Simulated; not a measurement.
# A thicker film of SrTiO3 (001), SrO faces from four thinner ones

In a field along its normal an insulating film takes a dipole p. Written as a length, p/(ε₀AE), it should grow by 1 − 1/ε for each ångström added.

**Method.** Plane waves with PAW datasets (the program's set soft_2), PBEsol; perovskite films relaxed at a bulk in-plane lattice constant near the measured one, then held in weak fields of both signs with a dipole correction (A is the cell's area, E the outer field).

| run | distance between the outer atoms (Å) | p/(ε₀AE) (Å) |
| --- | --- | --- |
| 2 units | 7.794 | 8.673 |
| 3 units | 11.679 | 11.899 |
| 4 units | 15.564 | 15.159 |
| 5 units | 19.447 | 18.426 |
| 6 units | 23.331 | ? |

**Question.** What value belongs in the row marked “?”, and how far can the other rows tell?

A least-squares line through the 4 rows shown has slope 0.8372 and intercept 2.1357; no row lies more than 0.014 Å off it. That slope means ε = 1/(1 − 0.8372) = 6.14. At 23.331 it gives 0.8372 × 23.331 + 2.1357 = 21.668 Å, beyond the rows fitted. Rounding and scatter of the rows alone allow about ±0.024 Å there.

The run itself gives 21.697 Å: a miss of +0.029 Å, or 0.1 % of the value. The length is met to within 1 %, though ε is more sensitive than the length: the two thickest films give ε = 6.34.

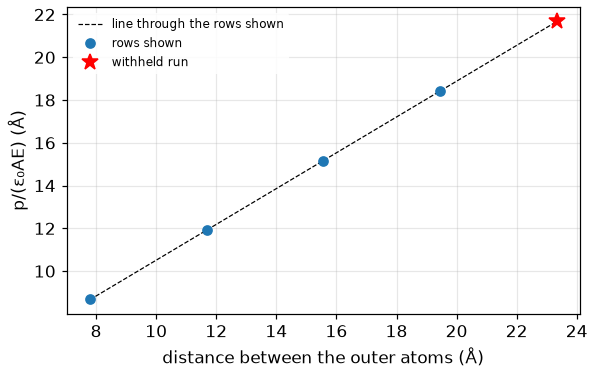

The fit and the withheld run.

Caveats: This is the electronic response alone. A unit is one step of the cut along the normal (a plane, a pair of planes or a cell), and the layers relax along it, away from their bulk spacing where the functional's lattice constant differs from the one held.

Measured cost of this study's runs, whether or not they are used above (PBEsol, k-mesh 8×8×1, cutoff 420 eV), all on 4 threads of Arm Neoverse V1, shared host:

| run | formula | atoms | runs | wall time |
| --- | --- | --- | --- | --- |
| relaxation of atoms | Sr3Ti2O7 | 12 | 3 | 54 to 62 s each |
| SCF | Sr3Ti2O7 | 12 | 3 | 16 to 18 s each |
| relaxation of atoms | Sr4Ti3O10 | 17 | 1 | 1.8 min |
| SCF | Sr4Ti3O10 | 17 | 3 | 29 to 34 s each |
| relaxation of atoms | Sr5Ti4O13 | 22 | 3 | 2.8 to 3 min each |
| SCF | Sr5Ti4O13 | 22 | 3 | 49 to 59 s each |
| relaxation of atoms | Sr6Ti5O16 | 27 | 3 | 4.3 to 4.7 min each |
| SCF | Sr6Ti5O16 | 27 | 3 | 75 to 91 s each |
| relaxation of atoms | Sr7Ti6O19 | 32 | 1 | 7 min |
| SCF and DOS | Sr7Ti6O19 | 32 | 1 | 2 min |
| SCF | Sr7Ti6O19 | 32 | 2 | 2.2 min each |
